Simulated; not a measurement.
# YbSi2 (AlB2 type): how the settings move a calculation

How sensitive is a calculation of YbSi2 (AlB2 type) to its settings? A reference run comes first, then three runs with altered input.

Computed with an electronic-structure code (reference: DFT PBE, scalar-relativistic, plane waves, PAW, unless a step's input says otherwise).

2 further runs of the same task are left out: 1 that didn't finish, 1 set aside as unsound or not needed.

**1. Starting point**

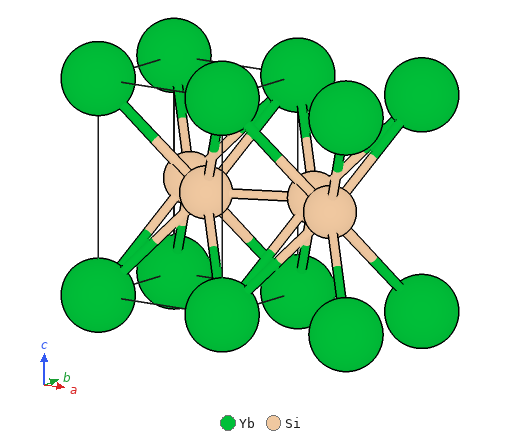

The starting structure, seen slightly off an axis (ytterbium green, silicon light orange). 2×1×1 cells are drawn. Atoms on the faces are drawn again on the opposite ones.

Coordinates:

```cif
data_structure
_symmetry_space_group_name_H-M 'P 1'
_symmetry_Int_Tables_number 1
_cell_length_a 3.7677
_cell_length_b 3.7677
_cell_length_c 4.0795
_cell_angle_alpha 90.000
_cell_angle_beta 90.000
_cell_angle_gamma 120.000
_cell_volume 50.15
loop_
_atom_site_label
_atom_site_type_symbol
_atom_site_fract_x
_atom_site_fract_y
_atom_site_fract_z
_atom_site_occupancy
Yb1 Yb 0.00000 0.00000 0.00000 1
Si1 Si 0.33333 0.66667 0.50000 1
Si2 Si 0.66667 0.33333 0.50000 1
```

**2. Reference**

Contents of input.yaml:

```yaml
crystal:
  lattice:
    - [3.7676623749, 1.0e-10, 0.0]
    - [-1.8838311875, 3.2628913295, 0.0]
    - [0.0, 0.0, 4.0794818866]
  atoms:
    - { symbol: Yb, position: [0.0, 0.0, 0.0] }
    - { symbol: Si, position: [0.3333333333, 0.6666666667, 0.5] }
    - { symbol: Si, position: [0.6666666667, 0.3333333333, 0.5] }
basis:
  ecutwfc: 420
  ecutrho_ratio: 4
kpoints:
  mp_grid: { grid: [8, 8, 6] }
hamiltonian:
  xc: pbe
scf:
  occupations: { method: gaussian, width: 0.05 }
output:
  forces: true
  stress: true
  eigenvalues: true
relax:
  f_tol: 0.015
  max_steps: 40
  cell: { stress_tol: 0.15, fix: [volume] }
```

Started as:

```console
> dft run input.yaml --threads 4 --pin off --max-ram 6144MiB --backend cpu --events-out ev --progress --plain --runs-dir out
```

Excerpt of the output:

```text
[...]
Basis set: ecut = 420 eV, 985 PW (Γ), exchange–correlation on 54×54×60 points (8 copies of the dense FFT grid, shifted against one another)
[...]
k-points: 40 of 384
[...]
SCF iter   1: F=—  HF=-15067.574525 eV  |F-HF|=—  |Δ(HF+E_count)|=         —  Δρ=2.77e-3  dr2=8.54e-3  ethr=1.77e-3  ⟨swp⟩=6.8  Hψ=4543  notcnv=0
preconditioner: auto → Kerker (q_TF=auto, 2.531 Å⁻¹)  [metal: Δε(μ)=0.046 eV  Ē_g=9.650 eV  σ=0.050 eV  W_gap=0.48  n_scr=20 (ndim 8)  ℏωp=28.7 eV  f_vac=0.000  D(μ)=1.43/eV (n_scr^D=8)]
SCF iter   2: F=—  HF=-15067.573293 eV  |F-HF|=—  |Δ(HF+E_count)|=   1.23e-3  Δρ=1.11e-3  dr2=1.45e-3  ethr=2.67e-5  ⟨swp⟩=2.1  Hψ=1733  notcnv=0
[...]
relax step   1: F+E_penalty+E_count = -15067.57287813 eV  Δ(F+E_penalty+E_count) = +0.000e0 eV  max|allowed force component| = 1.018e-16 eV/Å  Δτ_max = 0.0000 Å  P = +15.577 GPa  Ω = 50.151 Å³  fix = [volume]  reactions: volume +15.577 GPa  (8 SCF iters, dr2 t
Basis set: ecut = 420 eV, 997 PW (Γ), exchange–correlation on 54×54×60 points (8 copies of the dense FFT grid, shifted against one another)
[...]
relax step   2: F+E_penalty+E_count = -15067.82717965 eV  Δ(F+E_penalty+E_count) = -2.543e-1 eV  max|allowed force component| = 8.635e-17 eV/Å  Δτ_max = 0.0000 Å  P = +11.524 GPa  Ω = 50.151 Å³  energy of the carried Pulay correction = -5.399e-5 eV  fix = [vol
[...]
relax step   3: F+E_penalty+E_count = -15067.89658263 eV  Δ(F+E_penalty+E_count) = -6.940e-2 eV  max|allowed force component| = 3.701e-17 eV/Å  Δτ_max = 0.0000 Å  P = +8.756 GPa  Ω = 50.151 Å³  energy of the carried Pulay correction = -1.043e-4 eV  fix = [volu
[...]
relax step   4: F+E_penalty+E_count = -15067.89755702 eV  Δ(F+E_penalty+E_count) = -9.744e-4 eV  max|allowed force component| = 3.207e-16 eV/Å  Δτ_max = 0.0000 Å  P = +8.985 GPa  Ω = 50.151 Å³  energy of the carried Pulay correction = -9.921e-5 eV  fix = [volu
Basis set: ecut = 420 eV, 997 PW (Γ), exchange–correlation on 54×54×50 points (8 copies of the dense FFT grid, shifted against one another)
[...]
SCF iter   5: F=-15067.898307 eV  HF=-15067.898307 eV  |F-HF|=3.64e-12  |Δ(HF+E_count)|=  1.13e-10  Δρ=5.02e-7  dr2=9.04e-11  ethr=5.91e-12  ⟨swp⟩=2.5  Hψ=1378  notcnv=0
SCF iter   6: F=-15067.898307 eV  HF=-15067.898307 eV  |F-HF|=1.82e-12  |Δ(HF+E_count)|=  4.00e-11  Δρ=1.33e-7  dr2=9.32e-12  ethr=1.00e-12  ⟨swp⟩=3.8  Hψ=3541  notcnv=0
[...]
relax step   5: F+E_penalty+E_count = -15067.89830737 eV  Δ(F+E_penalty+E_count) = -7.503e-4 eV  max|allowed force component| = 2.991e-16 eV/Å  Δτ_max = 0.0000 Å  P = +9.003 GPa  Ω = 50.151 Å³  fix = [volume]  reactions: volume +9.003 GPa  stress off target by
[...]
SCF converged after 6 iterations
Free energy (F): -15067.898307 eV
[...]
E sigma→0 (E₀):  -15067.898118 eV
[...]
Fermi energy:    13.990091 eV
[...]
  P = ⅓ Tr σ = 9.0027 GPa (90.027 kbar)
[...]
--- Relaxed structure (4 steps of the walk, 4 accepted, 1 SCFs on fresh bases) ---
[...]
```

Wall time 5.4 s (4 threads of Arm Neoverse V1, shared host); peak memory 0.39 GiB.

**3. Changed: dispersion d3bj**

Contents of input.yaml:

```yaml
crystal:
  lattice:
    - [3.945896878054, 8.259851115492e-11, 0.0]
    - [-1.972948439099, 3.417246937067, 0.0]
    - [0.0, 0.0, 3.7192682528]
  atoms:
    - { symbol: Yb, position: [-2.582566222034e-35, -1.31167234475e-34, 0.0] }
    - { symbol: Si, position: [0.3333333333333, 0.6666666666667, 0.5] }
    - { symbol: Si, position: [0.6666666666667, 0.3333333333333, 0.5] }
basis:
  ecutwfc: 420
  ecutrho_ratio: 4
kpoints:
  mp_grid: { grid: [8, 8, 6] }
hamiltonian:
  xc: pbe
  dispersion: d3bj
scf:
  occupations: { method: gaussian, width: 0.05 }
output:
  forces: true
  stress: true
  write_density: true
  write_potential: true
  elf: true
  volumetric_format: npy
```

Started as:

```console
> dft run input.yaml --threads 4 --pin off --max-ram 6144MiB --backend cpu --events-out ev --progress --plain --runs-dir out
```

Standard output, shortened:

```text
Warning: RAYON_NUM_THREADS=4 ignored (pool sized by the plan → 4); use --threads N
[...]
Pseudopotentials: kind: paw
Pseudopotential: Yb, paw, valence charge 24, recommended cutoff 420 eV (normal), Yb.paw
Pseudopotential: Si, paw, valence charge 4, recommended cutoff 420 eV (normal), Si.paw
Functional definition: PBE
[...]
Crystal: 3 atoms, lattice volume = 50.151 Å³
Basis set: ecut = 420 eV, 997 PW (Γ), exchange–correlation on 54×54×50 points (8 copies of the dense FFT grid, shifted against one another)
Bands: 20, of which v1, the nominal top of the filled ones, is band 16 counted from 1 (15 counted from 0)
Symmetry: 24 space group operations
Space group: P6/mmm (ITA 191), of the structure as read, at distance tolerance 3.7e-5 Å
k-points: 40 of 384
[...]
SCF iter   1: F=—  HF=-15069.291135 eV  |F-HF|=—  |Δ(HF+E_count)|=         —  Δρ=3.18e-3  dr2=9.54e-3  ethr=1.77e-3  ⟨swp⟩=6.6  Hψ=4492  notcnv=0
[...]
SCF iter   7: F=-15069.289068 eV  HF=-15069.289068 eV  |F-HF|=9.17e-8  |Δ(HF+E_count)|=   3.21e-8  Δρ=6.83e-6  dr2=3.19e-8  ethr=3.13e-10  ⟨swp⟩=11.7  Hψ=7151  notcnv=0
[...]
SCF converged after 7 iterations
Free energy (F): -15069.289068 eV
[...]
E sigma→0 (E₀):  -15069.288878 eV
Entropy (-TS):   -0.000379 eV (-0.126 meV/atom)
Fermi energy:    13.990060 eV
[...]
--- Forces (eV/Å), atoms counted from 1 ---
  atom   1  Yb    -0.00000000     0.00000000     0.00000000
  atom   2  Si     0.00000000     0.00000000    -0.00000000
  atom   3  Si    -0.00000000    -0.00000000     0.00000000
[...]
--- Stress (GPa, compression-positive) ---
        4.376190       0.000000       0.000000
        0.000000       4.376190       0.000000
        0.000000       0.000000       4.344362
  P = ⅓ Tr σ = 4.3656 GPa (43.656 kbar)
--- Band table (eV; the first three rows and the last of 40) ---
  k-point 0: bands = ["-37.3368", "-9.6618", "-9.5865", "-9.5865", "1.2335", "10.4572", "10.4572", "12.0281", "12.5974", "13.0422", "13.0990", "13.0990", "13.2387", "13.2387", "13.4108", "13.6959", "14.1443", "15.5627", "15.5627", "18.3026"]
[...]
```

Run time: 1.1 s. Hardware: 4 threads of Arm Neoverse V1, shared host; peak memory 0.37 GiB.

The energy moves by -463.6 meV/atom, nearly all of it the dispersion term itself (-463.6 meV/atom); that offset belongs to the model and is no gain or loss of stability; the pressure goes from 9.0 to 4.4 GPa.

**4. Variant: xc pbesol**

Contents of input.yaml:

```yaml
crystal:
  lattice:
    - [3.945896878054, 8.259851115492e-11, 0.0]
    - [-1.972948439099, 3.417246937067, 0.0]
    - [0.0, 0.0, 3.7192682528]
  atoms:
    - { symbol: Yb, position: [-2.582566222034e-35, -1.31167234475e-34, 0.0] }
    - { symbol: Si, position: [0.3333333333333, 0.6666666666667, 0.5] }
    - { symbol: Si, position: [0.6666666666667, 0.3333333333333, 0.5] }
basis:
  ecutwfc: 420
  ecutrho_ratio: 4
kpoints:
  mp_grid: { grid: [8, 8, 6] }
hamiltonian:
  xc: pbesol
scf:
  occupations: { method: gaussian, width: 0.05 }
output:
  forces: true
  stress: true
```

Started as:

```console
> dft run input.yaml --threads 4 --pin off --max-ram 6144MiB --backend cpu --events-out ev --progress --plain --runs-dir out
```

Standard output, shortened:

```text
Warning: RAYON_NUM_THREADS=4 ignored (pool sized by the plan → 4); use --threads N
[...]
[... 3 set-up lines as earlier in the session ...]
Functional definition: PBEsol
[...]
Crystal: 3 atoms, lattice volume = 50.151 Å³
Basis set: ecut = 420 eV, 997 PW (Γ), exchange–correlation on 54×54×50 points (8 copies of the dense FFT grid, shifted against one another)
Bands: 20, of which v1, the nominal top of the filled ones, is band 16 counted from 1 (15 counted from 0)
[... 2 set-up lines as earlier in the session ...]
k-points: 40 of 384
[...]
SCF iter   1: F=—  HF=-14921.174920 eV  |F-HF|=—  |Δ(HF+E_count)|=         —  Δρ=4.08e-3  dr2=2.02e-2  ethr=1.77e-3  ⟨swp⟩=6.6  Hψ=4495  notcnv=0
[...]
SCF iter   8: F=-14921.169250 eV  HF=-14921.169250 eV  |F-HF|=1.92e-9  |Δ(HF+E_count)|=   3.65e-8  Δρ=1.22e-6  dr2=8.28e-10  ethr=3.13e-10  ⟨swp⟩=5.3  Hψ=3472  notcnv=0
[...]
SCF converged after 8 iterations
Free energy (F): -14921.169250 eV
[...]
E sigma→0 (E₀):  -14921.169064 eV
Entropy (-TS):   -0.000371 eV (-0.124 meV/atom)
Fermi energy:    13.872289 eV
[...]
--- Forces (eV/Å), atoms counted from 1 ---
  atom   1  Yb    -0.00000000    -0.00000000     0.00000000
  atom   2  Si     0.00000000     0.00000000    -0.00000000
  atom   3  Si    -0.00000000    -0.00000000     0.00000000
[...]
--- Stress (GPa, compression-positive) ---
        5.304672       0.000000       0.000000
        0.000000       5.304672       0.000000
        0.000000       0.000000       4.765355
  P = ⅓ Tr σ = 5.1249 GPa (51.249 kbar)
```

Run time: 0.97 s. Hardware: 4 threads of Arm Neoverse V1, shared host; peak memory 0.36 GiB.

After a change of functional the difference of the totals has no physical meaning; the pressure goes from 9.0 to 5.1 GPa. At this fixed cell a lower pressure means that this functional prefers a smaller volume than the reference.

**5. Variant: hubbard.sites [{species: Yb, l: f, u_eff: 3.0}], hubbard.double_counting fll**

Contents of input.yaml:

```yaml
crystal:
  lattice:
    - [3.945896878054, 8.259851115492e-11, 0.0]
    - [-1.972948439099, 3.417246937067, 0.0]
    - [0.0, 0.0, 3.7192682528]
  atoms:
    - { symbol: Yb, position: [-2.582566222034e-35, -1.31167234475e-34, 0.0] }
    - { symbol: Si, position: [0.3333333333333, 0.6666666666667, 0.5] }
    - { symbol: Si, position: [0.6666666666667, 0.3333333333333, 0.5] }
basis:
  ecutwfc: 420
  ecutrho_ratio: 4
kpoints:
  mp_grid: { grid: [8, 8, 6] }
hamiltonian:
  xc: pbe
  hubbard: { sites: [{ species: Yb, l: f, u_eff: 3.0 }], double_counting: fll }
scf:
  occupations: { method: gaussian, width: 0.05 }
output:
  forces: true
  stress: true
  write_density: true
  write_potential: true
  elf: true
  volumetric_format: npy
```

Started as:

```console
> dft run input.yaml --threads 4 --pin off --max-ram 6144MiB --backend cpu --events-out ev --progress --plain --runs-dir out
```

Standard output, shortened:

```text
Warning: RAYON_NUM_THREADS=4 ignored (pool sized by the plan → 4); use --threads N
Yb: projections on atomic orbitals take those of the free atom [Kr 4d10] 4f14 5s2 5p6 5d0 6s2, of charge +0.00 (hamiltonian.pseudopotentials.projection_atoms); the dataset's partial waves leave at most 1.5e-4 of an orbital's norm unspanned inside its sphere
Si: projections on atomic orbitals take those of the free atom [Ne] 3s2 3p2, of charge +0.00 (hamiltonian.pseudopotentials.projection_atoms); the dataset's partial waves leave at most 6.1e-8 of an orbital's norm unspanned inside its sphere
[...]
[... 4 set-up lines as earlier in the session ...]
[...]
Crystal: 3 atoms, lattice volume = 50.151 Å³
[...]
SCF converged after 12 iterations
Free energy (F): -15067.462884 eV
[...]
E sigma→0 (E₀):  -15067.462694 eV
Entropy (-TS):   -0.000382 eV (-0.127 meV/atom)
Fermi energy:    13.873634 eV
[...]
--- Forces (eV/Å), atoms counted from 1 ---
  atom   1  Yb     0.00000000     0.00000000     0.00000000
  atom   2  Si     0.00000000     0.00000000    -0.00000000
  atom   3  Si    -0.00000000    -0.00000000     0.00000000
[...]
--- Stress (GPa, compression-positive) ---
        9.845721       0.000000       0.000000
        0.000000       9.845721      -0.000000
        0.000000      -0.000000      10.685652
  P = ⅓ Tr σ = 10.1257 GPa (101.257 kbar)
--- Band table (eV; the first three rows and the last of 40) ---
  k-point 0: bands = ["-36.7833", "-9.2260", "-9.1425", "-9.1425", "1.1723", "10.4026", "10.4026", "11.7839", "12.1024", "12.4659", "12.4659", "12.6548", "12.6548", "12.7507", "13.0854", "13.2614", "13.9305", "15.5108", "15.5108", "18.4645"]
[...]
Occupation matrices written to <dir>
```

It took 2 s on 4 threads of Arm Neoverse V1, shared host; peak memory 0.4 GiB.

Changing the Hubbard U moves the energy by +145.1 meV/atom, and the pressure goes from 9.0 to 10.1 GPa. The U term adds an energy of its own, so the shift says nothing about which run is better.

**6. Side by side**

| run | ending | energy change | pressure (GPa) | gap (eV) | force (eV/Å) | cycles | time |
| --- | --- | --- | --- | --- | --- | --- | --- |
| reference | converged | 0 | 9.0 | 0.00 | 0.00 | - | 5.4 s |
| 1: dispersion d3bj | converged | -463.6 meV/atom (offset of the dispersion model) | 4.4 | 0.00 | 0.00 | 7 | 1.1 s |
| 2: xc pbesol | converged | not comparable | 5.1 | 0.00 | 0.00 | 8 | 0.97 s |
| 3: hubbard.sites [{species: Yb, l: f, u_eff: 3.0}], hubbard.double_counting fll | converged | +145.1 meV/atom (U changed: no physical gain or loss) | 10.1 | 0.00 | 0.00 | 12 | 2 s |

Times don't compare one to one where runs were asked for different outputs or read a saved state (see the inputs); cycles may leave out searches for a lower state.

What this shows: A changed U is a change of model: its shifts are not errors of convergence.
